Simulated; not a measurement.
## V2N(OH)2 MXene monolayer in a perpendicular field

Aim: how the V2N(OH)2 MXene monolayer screens a field along its normal, and what the field does to its bands. A positive field points along +c.

Calculated with an electronic-structure code; plane-wave DFT, PBE-D3(BJ), built-in PAW.

### 1. The structure

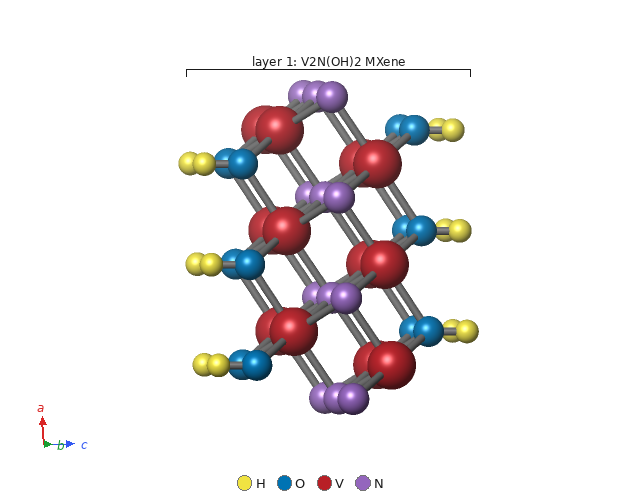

The starting structure, seen from the side, with the c axis across the page (hydrogen yellow, oxygen blue, vanadium red, nitrogen purple). 3×2×1 cells are drawn. Some periodic images of atoms are drawn too.

The cell holds 7 atoms: 2 H, 2 O, 2 V and 1 N. Its edges and angles: a = 2.941 Å, b = 2.941 Å, c = 44.032 Å, α = 90.0°, β = 90.0°, γ = 120.0°. Vacuum lies along c.

### 2. Relaxation

The starting cell is a guess, so the in-plane lattice and the atoms are relaxed first, with the slab cut off from its images along the normal.

File input.yaml:

```yaml
crystal:
  lattice:
    - [2.940652, 0.0, 0.0]
    - [-1.470326, 2.5466793357, 0.0]
    - [0.0, 0.0, 44.0317308659]
  atoms:
    - { symbol: H, position: [0.3333333333, 0.6666666667, 0.4258292743] }
    - { symbol: O, position: [0.3333333333, 0.6666666667, 0.448085951] }
    - { symbol: V, position: [0.6666666667, 0.3333333333, 0.4736484823], spin: 2.0 }
    - { symbol: "N", position: [0.0, 0.0, 0.5] }
    - { symbol: V, position: [0.3333333333, 0.6666666667, 0.5263515177], spin: 2.0 }
    - { symbol: O, position: [0.6666666667, 0.3333333333, 0.551914049] }
    - { symbol: H, position: [0.6666666667, 0.3333333333, 0.5741707257] }
  periodic: [true, true, false]
magnetization:
  spin_polarized: true
kpoints:
  mp_grid: { grid: [12, 12, 1] }
hamiltonian:
  xc: pbe
  dispersion: d3bj
scf:
  occupations: { method: fermi_dirac, width: 0.05 }
  convergence: { dr2_threshold: 1.0e-09 }
relax:
  f_tol: 0.004
  max_steps: 90
  cell: {}
output:
  write_potential: true
  write_density: true
  volumetric_format: npy
```

On the command line:

```sh
dft run input.yaml --threads 2 --pin off --max-ram 3072MiB --backend cpu --events-out ev --progress --plain --runs-dir out
```

Numbers of over 12 decimals in the logs are rounded to 6 here.

What it wrote:

```text
Warning: relax.cell: scf.convergence.dr2_threshold = 1e-9 eV is looser than the 2.56130553055e-10 eV advised for a relaxation that steers and ends on the stress (1e-10 eV for each atom of the cell: 7, times the square of relax.cell.stress_2d_tol = 0.05 N/m over 16.5 Å (the atoms' height at the walk's start and 5 Å past either face), 3.024e-2 GPa, over a crystal's default 0.05). What an SCF threshold leaves in a stress goes as its square root, and in the free energy as the threshold itself, and one threshold admits the most on a small cell: [figures from the program's tests cut] Set scf.convergence.dr2_threshold to 2.56130553055e-10 eV or tighter. [rest of the remark cut]
Engine: dft, aarch64-unknown-linux-gnu
Pseudopotentials: kind: paw
Pseudopotential: H, paw, valence charge 1, recommended cutoff 420 eV (normal), H.paw
Pseudopotential: O, paw, valence charge 6, recommended cutoff 420 eV (normal), O.paw
Pseudopotential: V, paw, valence charge 13, recommended cutoff 420 eV (normal), V.paw
Pseudopotential: N, paw, valence charge 5, recommended cutoff 420 eV (normal), N.paw
Functional definition: PBE
  parameter kappa = 0.804
  parameter beta = 0.066725
  exchange = pbe_x(kappa = kappa, mu = beta*pi^2/3)
  correlation = pbe_c(beta = beta)
Crystal: 7 atoms, lattice volume = 329.749 Å³
Basis set: ecut = 420 eV, 6363 PW (Γ), exchange–correlation on 40×40×600 points (8 copies of the dense FFT grid, shifted against one another)
Bands: 32, of which v1, the nominal top of the filled ones, is band 23 counted from 1 (22 counted from 0)
Symmetry: 12 space group operations
Space group: P-3m1 (ITA 164), of the structure as read, at distance tolerance 6.9e-5 Å
Magnetic group: BNS 164.85 (UNI 1315), of the structure as read, at distance tolerance 6.9e-5 Å
k-points: 19 of 144
Non-local potential: H, projectors of the file, l = 0: 2, l = 1: 1
Non-local potential: O, projectors of the file, l = 0: 2, l = 1: 2, l = 2: 1
Non-local potential: V, projectors of the file, l = 0: 3, l = 1: 2, l = 2: 3, l = 3: 1
Non-local potential: N, projectors of the file, l = 0: 2, l = 1: 2, l = 2: 1
PAW form: soft (Blöchl's): semilocal exchange-correlation on the pseudo side does not see the compensation charge
PAW one-centre angular grid: H, 110 points (default); XC on 64 Gauss nodes
PAW one-centre angular grid: O, 110 points (default); XC on 64 Gauss nodes
PAW one-centre angular grid: V, 590 points (default); XC on 64 Gauss nodes
PAW one-centre angular grid: N, 110 points (default); XC on 64 Gauss nodes
Initial density: superposition of atomic densities (neutral atoms: chi_scale 0, normalization atom)
Starting moments: Σ|m| = 4 μB on 2 of 7 sites
Initial wavefunctions: pseudopotential atomic-orbital guess
Functional: x = pbe(κ = 0.804, μ = 0.219515), c = pbe(β = 0.066725)
SCF iter   1: F=—  HF=-7385.699990 eV  |F-HF|=—  |Δ(HF+E_count)|=         —  Δρ=4.21e-2 (↑4.21e-2 ↓3.51e-2)  dr2=2.53e1  dr2_m=4.20e-1  M=2.972 μB ∫|m|=3.025 μB  β_m=0.30  ethr=3.10e-3  ⟨swp⟩=21.6  Hψ=10617  notcnv=0
Mixer restart at iter 1: flushing history
preconditioner: auto → LDOS  [metal: Δε(μ)=0.039 eV  Ē_g=11.149 eV  σ=0.050 eV  W_gap=0.19  n_scr=26 (ndim 8)  ℏωp=10.2 eV  f_vac=0.791  D(μ)=3.38/eV (n_scr^D=18)]
spin=Collinear: LDOS preconditioning applied to the charge; magnetization (m = ρ↑ − ρ↓) channel mixes plain (no charge-response kernel on spin).
SCF iter   2: F=—  HF=-7380.739466 eV  |F-HF|=—  |Δ(HF+E_count)|=    4.96e0  Δρ=2.53e-2 (↑2.53e-2 ↓1.81e-2)  dr2=6.92e0  dr2_m=2.50e-1  M=2.833 μB ∫|m|=2.888 μB  β_m=0.42  ethr=3.10e-3  ⟨swp⟩=4.3  Hψ=2821  notcnv=0  defer=62
SCF iter   3: F=—  HF=-7380.024567 eV  |F-HF|=—  |Δ(HF+E_count)|=   7.15e-1  Δρ=1.81e-2 (↑1.81e-2 ↓7.06e-3)  dr2=1.36e1  dr2_m=1.53e-1  M=2.423 μB ∫|m|=2.602 μB  β_m=0.60  ethr=3.10e-3  ⟨swp⟩=6.7  Hψ=3567  notcnv=0  defer=63
SCF iter   4: F=—  HF=-7379.600595 eV  |F-HF|=—  |Δ(HF+E_count)|=   4.24e-1  Δρ=1.01e-2 (↑1.01e-2 ↓4.10e-3)  dr2=5.13e0  dr2_m=5.70e-2  M=2.370 μB ∫|m|=2.537 μB  β_m=0.67  ethr=3.10e-3  ⟨swp⟩=4.8  Hψ=2607  notcnv=0  defer=50
SCF iter   5: F=—  HF=-7380.063465 eV  |F-HF|=—  |Δ(HF+E_count)|=   4.63e-1  Δρ=1.26e-2 (↑1.26e-2 ↓4.60e-3)  dr2=1.09e2  dr2_m=6.33e-2  M=2.141 μB ∫|m|=2.333 μB  β_m=0.36  ethr=3.10e-3  ⟨swp⟩=6.8  Hψ=3489  notcnv=0  defer=53  recentre
SCF iter   6: F=—  HF=-7379.426082 eV  |F-HF|=—  |Δ(HF+E_count)|=   6.37e-1  Δρ=6.54e-3 (↑6.54e-3 ↓2.51e-3)  dr2=1.53e0  dr2_m=3.76e-2  M=2.270 μB ∫|m|=2.424 μB  β_m=0.35  ethr=3.10e-3  ⟨swp⟩=4.7  Hψ=2142  notcnv=0  defer=52
SCF iter   7: F=—  HF=-7379.431973 eV  |F-HF|=—  |Δ(HF+E_count)|=         —  Δρ=5.57e-3 (↑5.57e-3 ↓4.77e-3)  dr2=5.20e-2  dr2_m=7.78e-2  M=1.865 μB ∫|m|=1.958 μB  β_m=0.60  ethr=3.10e-3  ⟨swp⟩=3.9  Hψ=1863  notcnv=0  defer=52
SCF iter   8: F=—  HF=-7379.499751 eV  |F-HF|=—  |Δ(HF+E_count)|=   6.78e-2  Δρ=5.08e-3 (↑5.08e-3 ↓1.67e-3)  dr2=8.66e-1  dr2_m=1.39e-2  M=1.892 μB ∫|m|=1.941 μB  β_m=0.60  ethr=1.16e-4  ⟨swp⟩=7.8  Hψ=4171  notcnv=0  defer=51
SCF iter   9: F=—  HF=-7379.432095 eV  |F-HF|=—  |Δ(HF+E_count)|=   6.77e-2  Δρ=1.81e-3 (↑1.04e-3 ↓1.81e-3)  dr2=7.53e-2  dr2_m=5.39e-3  M=1.833 μB ∫|m|=1.882 μB  β_m=0.57  ethr=1.16e-4  ⟨swp⟩=5.6  Hψ=2678  notcnv=0  defer=52
SCF iter  10: F=—  HF=-7379.428226 eV  |F-HF|=—  |Δ(HF+E_count)|=   3.87e-3  Δρ=8.29e-4 (↑5.52e-4 ↓8.29e-4)  dr2=2.76e-2  dr2_m=1.21e-3  M=1.793 μB ∫|m|=1.833 μB  β_m=0.79  ethr=1.16e-4  ⟨swp⟩=3.5  Hψ=1885  notcnv=0  defer=51
SCF iter  11: F=—  HF=-7379.430453 eV  |F-HF|=—  |Δ(HF+E_count)|=   2.23e-3  Δρ=2.78e-4 (↑1.99e-4 ↓2.78e-4)  dr2=1.18e-2  dr2_m=1.18e-4  M=1.780 μB ∫|m|=1.816 μB  β_m=0.82  ethr=6.14e-5  ⟨swp⟩=4.8  Hψ=2057  notcnv=0  defer=48
SCF iter  12: F=—  HF=-7379.430227 eV  |F-HF|=—  |Δ(HF+E_count)|=   2.26e-4  Δρ=1.99e-4 (↑1.99e-4 ↓1.20e-4)  dr2=1.09e-2  dr2_m=6.88e-5  M=1.776 μB ∫|m|=1.810 μB  β_m=0.91  ethr=2.62e-5  ⟨swp⟩=3.1  Hψ=1683  notcnv=0  defer=50
SCF iter  13: F=—  HF=-7379.429857 eV  |F-HF|=—  |Δ(HF+E_count)|=   3.70e-4  Δρ=1.14e-4 (↑1.14e-4 ↓6.23e-5)  dr2=1.05e-2  dr2_m=1.13e-5  M=1.778 μB ∫|m|=1.811 μB  β_m=0.27  ethr=2.42e-5  ⟨swp⟩=3.0  Hψ=1492  notcnv=0  defer=48
SCF iter  14: F=—  HF=-7379.425692 eV  |F-HF|=—  |Δ(HF+E_count)|=   4.16e-3  Δρ=1.65e-4 (↑1.65e-4 ↓1.35e-4)  dr2=5.41e-3  dr2_m=1.35e-5  M=1.797 μB ∫|m|=1.828 μB  β_m=0.98  ethr=2.33e-5  ⟨swp⟩=3.9  Hψ=1864  notcnv=0  defer=51
[...]
SCF iter   7: F=—  HF=-7380.013197 eV  |F-HF|=—  |Δ(HF+E_count)|=   8.91e-7  Δρ=3.49e-7 (↑3.49e-7 ↓3.48e-7)  dr2=4.18e-8  dr2_m=1.98e-14  M=-0.000 μB ∫|m|=0.000 μB  β_m=0.98  ethr=2.29e-10  ⟨swp⟩=2.1  Hψ=1416  notcnv=0
SCF iter   8: F=—  HF=-7380.013200 eV  |F-HF|=—  |Δ(HF+E_count)|=   3.15e-6  Δρ=4.10e-7 (↑4.10e-7 ↓4.10e-7)  dr2=6.23e-8  dr2_m=1.10e-14  M=-0.000 μB ∫|m|=0.000 μB  β_m=0.98  ethr=9.29e-11  ⟨swp⟩=3.0  Hψ=1886  notcnv=0
SCF iter   9: F=—  HF=-7380.013200 eV  |F-HF|=—  |Δ(HF+E_count)|=   3.48e-8  Δρ=3.44e-7 (↑3.44e-7 ↓3.44e-7)  dr2=3.47e-8  dr2_m=4.11e-15  M=-0.000 μB ∫|m|=0.000 μB  β_m=0.81  ethr=9.29e-11  ⟨swp⟩=1.8  Hψ=1382  notcnv=0
SCF iter  10: F=—  HF=-7380.013200 eV  |F-HF|=—  |Δ(HF+E_count)|=   2.27e-7  Δρ=1.62e-7 (↑1.62e-7 ↓1.61e-7)  dr2=3.23e-9  dr2_m=1.40e-14  M=0.000 μB ∫|m|=0.000 μB  β_m=0.88  ethr=7.71e-11  ⟨swp⟩=2.6  Hψ=1619  notcnv=0
iter 11 met the thresholds in force, and the SCF goes on: an eigenvalue changes by 0.18 meV, over its tolerance of 0.06 meV (output.eigenvalues, Limitations)
SCF iter  11: F=-7380.013200 eV  HF=-7380.013200 eV  |F-HF|=6.42e-9  |Δ(HF+E_count)|=   2.36e-7  Δρ=1.10e-7 (↑1.10e-7 ↓1.10e-7)  dr2=2.87e-10  dr2_m=1.91e-15  M=0.000 μB ∫|m|=0.000 μB  β_m=0.78  ethr=2.22e-12  ⟨swp⟩=12.8  Hψ=8539  notcnv=0
iter 12 met the thresholds in force, and the SCF goes on: an eigenvalue changes by 0.18 meV, over its tolerance of 0.06 meV (output.eigenvalues, Limitations)
SCF iter  12: F=-7380.013200 eV  HF=-7380.013200 eV  |F-HF|=2.89e-10  |Δ(HF+E_count)|=   6.70e-9  Δρ=4.62e-8 (↑4.60e-8 ↓4.62e-8)  dr2=2.64e-10  dr2_m=4.85e-16  M=0.000 μB ∫|m|=0.000 μB  β_m=1.00  ethr=1.00e-12  ⟨swp⟩=7.4  Hψ=6252  notcnv=0
Mixer restart at iter 12: flushing history
SCF iter  13: F=-7380.013200 eV  HF=-7380.013200 eV  |F-HF|=2.45e-9  |Δ(HF+E_count)|=  2.28e-10  Δρ=1.45e-7 (↑1.45e-7 ↓1.45e-7)  dr2=3.22e-9  dr2_m=4.48e-17  M=0.000 μB ∫|m|=0.000 μB  β_m=1.00  ethr=1.00e-12  ⟨swp⟩=2.1  Hψ=1674  notcnv=0  κ⁻¹=1.0e0(r=1)
SCF iter  14: F=-7380.013200 eV  HF=-7380.013200 eV  |F-HF|=1.27e-11  |Δ(HF+E_count)|=  2.06e-10  Δρ=1.07e-8 (↑1.06e-8 ↓1.07e-8)  dr2=5.46e-12  dr2_m=6.34e-17  M=0.000 μB ∫|m|=0.000 μB  β_m=1.00  ethr=1.00e-12  ⟨swp⟩=2.1  Hψ=1652  notcnv=0  κ⁻¹=7.3e-4(r=2)
SCF iter  15: F=-7380.013200 eV  HF=-7380.013200 eV  |F-HF|=1.30e-10  |Δ(HF+E_count)|=  2.64e-11  Δρ=1.49e-8 (↑1.49e-8 ↓1.49e-8)  dr2=9.99e-12  dr2_m=7.41e-18  M=0.000 μB ∫|m|=0.000 μB  ethr=1.00e-12  ⟨swp⟩=7.6  Hψ=6024  notcnv=0
the starting moments were not kept: the SCF closed with an absolute magnetisation of 7.7e-9 μB, where they sum to 4 μB in size (2 sites). That is at most 0.1 of that sum. Measured as dr2_m measures the in/out step, that magnetisation stands 6.8e-18 eV from none, at or under the dr2_threshold of 1.0e-9 eV: it is no larger than a step whose dr2_m would equal this threshold.
SCF 12 converged in 15 iterations: F = -7380.013200 eV  dr2 = 9.99e-12
relax step  12: F+E_penalty+E_count = -7380.01320048 eV  Δ(F+E_penalty+E_count) = -9.258e-4 eV  max|allowed force component| = 9.979e-4 eV/Å  Δτ_max = 0.0000 Å  P = +0.044 N/m  Ω = 347.643 Å³  fix = [c, alpha, beta]  reactions: c +0.000 N/m  stress off target by 4.40e-2 N/m on what of the cell is left free  SCF on the basis re-selected at this cell (its energy is not comparable with the rows above)  (15 SCF iters)
basis re-selected at this cell: Δ(F+E_penalty+E_count) = -9.258e-4 eV, ΔP = +0.021 N/m vs the last step (what re-selecting the basis moved, of the pressure what is left beyond the Pulay correction that the steps carried, after the strain that the cell walked since its last selection, with what the two solves' SCF thresholds leave and, on support functions, any second-order correction that the steps lacked; it is no m [...]
WARN: The output density's exchange-correlation potential varies sharply where the density is thin. Do not read a vacuum level from v_tot or v_xc, or from such a field of the output density. On a cell that repeats whose density bears no net charge and no dipole along the vacuum's axis use v_es (v_loc + v_h of the components); under efield.dipole_correction with no amplitude use v_es + v_field, which holds any externa [...]
SCF converged after 15 iterations
an eigenvalue changed by more than its tolerance at an iteration that met the thresholds in force, so the SCF went on 2 times, its first undamped step at iteration 12: the last check found none over its tolerance
Magnetization: 0.0000 μB (22.5000 up, 22.5000 down)
Absolute magnetization: 0.0000 μB (∫|ρ↑−ρ↓|, with the PAW one-centre terms)
Spin contamination: 0.0000 ħ² per cell (⟨S²⟩ above its minimum at these occupations)
Per-site moments (μB) at R_I (Å): [(1.0479291858732923e-11, 0.401066), (2.5481015966549107e-10, 0.401066), (1.0707857496069321e-9, 0.820835), (-1.6447349490224755e-10, 0.820835), (1.070785771974157e-9, 0.820835), (2.5481016269665834e-10, 0.401066), (1.0479280856874523e-11, 0.401066)]
Free energy (F): -7380.013200 eV
Harris-Foulkes:  -7380.013200 eV  (|F-HF|=1.30e-10)
Internal energy: -7379.983317 eV  (E = F + TS)
E sigma→0 (E₀):  -7379.998259 eV
Entropy (-TS):   -0.029883 eV (-4.269 meV/atom)
Fermi energy:    -2.132764 eV
--- Per-component energies (eV) ---
  E_band       = -1077.931317
  E_kinetic    = 1188.187649
  E_local      = -216866.594202  (includes V_loc(G=0)·N_el)
  E_nonlocal   = 54.450564
  E_hartree    = 107827.387768
  E_xc         = -486.855384
  E_vxc        = -619.246469  (∫ρ·V_xc dr)
  E_paw        = -2671.779820  (= ΣΔE_a)
  E_vpaw       = -489.508499  (= ΣTr[D̂ρ^β])
  E_aug_tail   = 0.003077  (compensation charges beyond the density's cutoff)
  E_ewald      = 103576.506844
  E_disp       = -1.289813  (pairwise vdW)
  E_smearing   = -0.029883  (= −TS)
  E_closure    = -0.000000  (closes the sum)
  Σ components = -7380.013200   (vs F -7380.013200, Δ=0.00e0)
--- Forces (eV/Å), atoms counted from 1 ---
  atom   1  H     -0.00000000     0.00000000    -0.00025754
  atom   2  O      0.00000000     0.00000000     0.00099787
  atom   3  V      0.00000000    -0.00000000     0.00010670
  atom   4  N      0.00000000    -0.00000000     0.00000000
  atom   5  V      0.00000000     0.00000000    -0.00010670
  atom   6  O      0.00000000    -0.00000000    -0.00099787
  atom   7  H     -0.00000000    -0.00000000     0.00025754
  max |Σ_I F_I| component: 1.85e-17 eV/Å
--- 2D stress c σ (N/m, compression-positive) ---
        0.043989      -0.000000      -0.000000
       -0.000000       0.043989      -0.000000
       -0.000000      -0.000000       0.000000
  P = ½ c Tr σ = 0.0440 N/m
--- Band table (eV; the first three rows and the last of 38) ---
  k-point 0 ↑: bands = [... 19 lower, -6.2347, -3.8139, -3.8139, -2.5395, -2.2666, -2.1753, -1.4452, -1.3044, ... 5 higher]
  k-point 1 ↑: bands = [... 19 lower, -6.3721, -3.8600, -3.6664, -2.5464, -2.1449, -2.0855, -1.4786, -1.3138, ... 5 higher]
  k-point 2 ↑: bands = [... 19 lower, -6.6654, -4.0898, -3.3193, -2.5240, -2.0620, -1.6305, -1.2980, -1.2552, ... 5 higher]
  k-point 18 ↓: bands = [... 19 lower, -7.4624, -3.1005, -3.1005, -2.8020, -1.2750, -1.2750, -0.5108, 0.3179, ... 5 higher]
  the weakly bound empty levels are not read free of the cell's end (no_gap_told)
--- Relaxed structure (10 steps of the walk, 10 accepted, 2 SCFs on fresh bases) ---
  F+E_penalty+E_count = -7380.01320048 eV   max|allowed force component| = 9.979e-4 eV/Å   (the final SCF, on the basis selected at the relaxed cell)
  cell:  # Å, volume = 347.6433 Å³
    - [3.019387, 0, 0]
    - [-1.509693, 2.614866, 0]
    - [0, 0, 44.0317308659]
  atoms:
    - { symbol: H, position: [0.333333, 0.666667, 0.428076] }
    - { symbol: O, position: [0.333333, 0.666667, 0.450157] }
    - { symbol: V, position: [0.666667, 0.333333, 0.478207] }
    - { symbol: N, position: [0, 0, 0.500000] }
    - { symbol: V, position: [0.333333, 0.666667, 0.521793] }
    - { symbol: O, position: [0.666667, 0.333333, 0.549843] }
    - { symbol: H, position: [0.666667, 0.333333, 0.571924] }
```

Wall time 3.9 min (2 threads of Arm Neoverse V2, shared host); peak memory 0.83 GiB.

The steps of the relaxation:

```tsv
step	energy less that of the first step (eV)	largest force component (eV/Å)	volume (Å³)
1	0.0000	2.3579	329.75
2	-0.1942	1.5930	327.59
3	-0.3910	2.0023	329.33
4	-0.5057	0.9781	337.25
5	-0.5699	0.1737	346.62
6	-0.5721	0.0564	346.69
7	-0.5725	0.0097	346.52
8	-0.5724	0.0128	346.59
9	-0.5724	0.0003	346.56
10*	-0.5916	0.0032	346.56
11	-0.5910	0.0012	347.64
12*	-0.5920	0.0010	347.64
```

Relaxation steps marked * repeat the geometry before them on a plane-wave basis chosen anew for their cell, so energy and pressure can jump there.

Forces are held to the 12 operations that the run works with; a distortion that breaks them can't arise in this run.

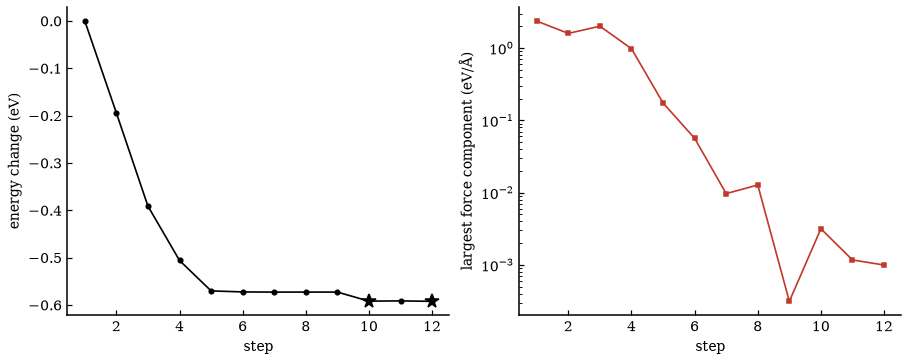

Energy and largest force along the relaxation. Stars mark steps on a basis chosen anew.

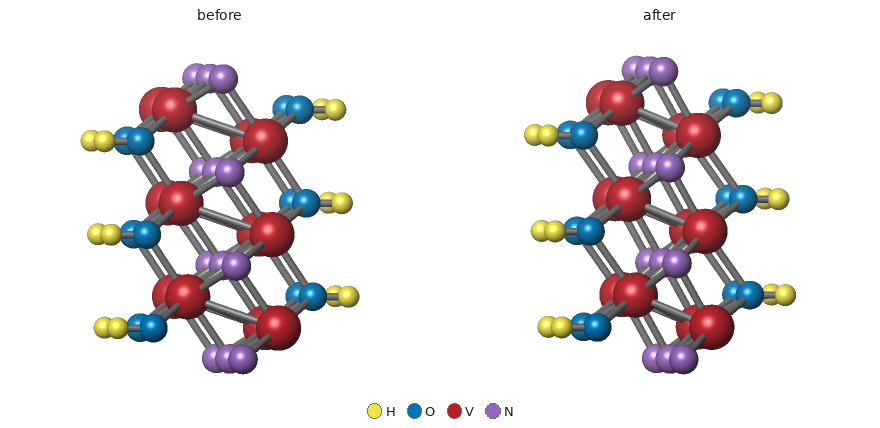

The structure before and after the relaxation, drawn at the same scale.

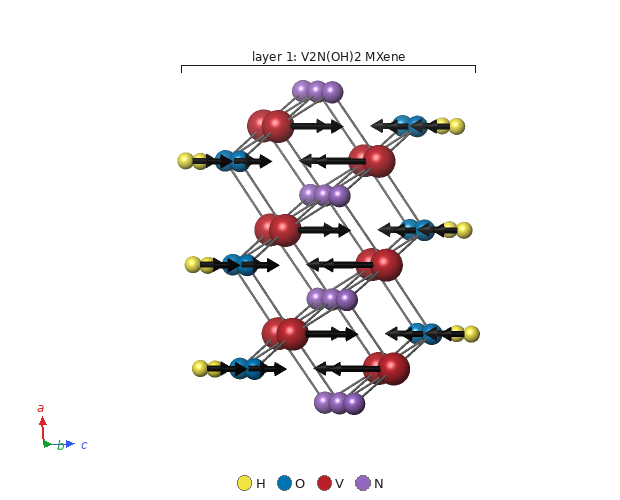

Displacements in the relaxation, exaggerated, measured against the changing cell; the longest in the cell stands for 0.20 Å. 3×2×1 cells are drawn. Some periodic images of atoms are drawn too.

```tsv
cell as run	before	after	change
a (Å)	2.941	3.019	+2.7 %
b (Å)	2.941	3.019	+2.7 %
```

The atoms that moved most (Å, along periodic axes as changes of fractional coordinates times the final cell, across vacuum about the mean position):

```tsv
atom	dx	dy	dz	length
V5	0.000	0.000	-0.201	0.201
V3	0.000	0.000	0.201	0.201
H7	0.000	0.000	-0.099	0.099
H1	0.000	0.000	0.099	0.099
O6	0.000	0.000	-0.091	0.091
O2	0.000	0.000	0.091	0.091
```

This step gave:

```yaml
energy_at_zero_smearing: -7379.9983 eV
```

The lattice constant a goes from 2.941 to 3.019 Å.

(Continued in part 2 of 2.)

[Logs are printed without paths, hosts, clocks, repeated set-up lines and the standing remarks that a program may print on its own settings, such as how far it seeks lower states.]

[Hosts, paths, dates, database ids (printed as entryN), source tags and the programs' standing remarks are cut or masked in the printed files.]

[Maps of the electrostatic potential energy from the program leave out the sawtooth potential of an applied field or a dipole correction, so their vacuum need not be flat; planar profiles and work functions include it.]
